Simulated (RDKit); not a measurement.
# Single-point calculation, with input and output: CH$_{5}$FSSn

- system: CH$_{5}$FSSn
- method: UFF (RDKit 2026.09.1)

The geometry comes from this level: PBE0-D4/def2-TZVP.

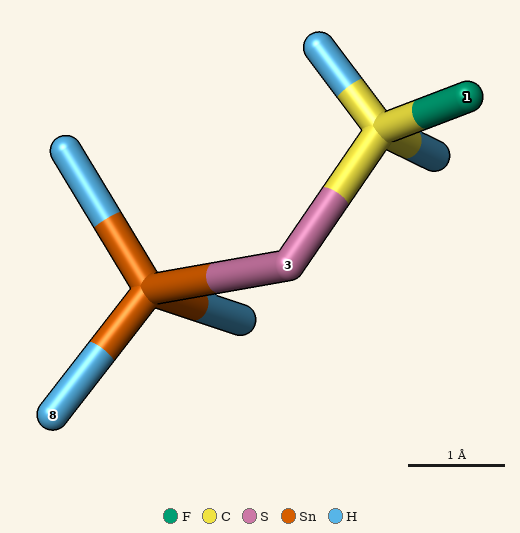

*The input geometry (stick view, seen at a tilt; atoms are numbered from 1 in the order of the input). Sticks mark near contacts.*

## Input file (job.py)
```python
import json
import numpy as np
from rdkit import Chem
from rdkit.Chem import AllChem
from rdkit.Chem import rdDetermineBonds

molecule = Chem.MolFromXYZFile("mol.xyz")
rdDetermineBonds.DetermineBonds(molecule, charge=0)
print("perceived SMILES:", Chem.MolToSmiles(Chem.RemoveHs(molecule)))
symbols = [a.GetSymbol() for a in molecule.GetAtoms()]
start = molecule.GetConformer().GetPositions().copy()

ff = AllChem.UFFGetMoleculeForceField(molecule)
e = ff.CalcEnergy()
g = np.array(ff.CalcGrad()).reshape(-1, 3)
print(f"UFF energy {e:.5f} kcal/mol, gradient norm {np.linalg.norm(g):.4f} kcal/mol/angstrom")
json.dump(dict(symbols=symbols, start=start.tolist(), energy=e, gradient=g.tolist()), open("results.json", "w"))
```

## File mol.xyz
```
9

F      1.926100     2.041700    -0.723500
C      0.818200     1.293200    -0.431700
S      1.367100    -0.401900    -0.062000
Sn    -0.781200    -1.350500     0.436100
H      0.158800     1.304400    -1.302700
H      0.323800     1.737400     0.435400
H     -1.784400    -1.198300    -0.936800
H     -0.471500    -2.974500     0.822500
H     -1.468400    -0.497600     1.745600
```

Run on 1 thread of Arm Neoverse V1, 24 GiB of memory available, shared host.

Launch command:
```bash
python job.py
```

## The program's output
```
perceived SMILES: FC[S][SnH3]
UFF energy 1.98108 kcal/mol, gradient norm 36.2725 kcal/mol/angstrom
```

## Key numbers

- outcome: converged
- total energy: 0.003157 hartree
- largest force: 0.607 eV/Å
- peak memory: 0.075 GiB

Cost: the RDKit run behind this (9 atoms in its input) took 0.2 s (wall time) on one thread of Arm Neoverse V1. The machine was shared, so the time is rough.
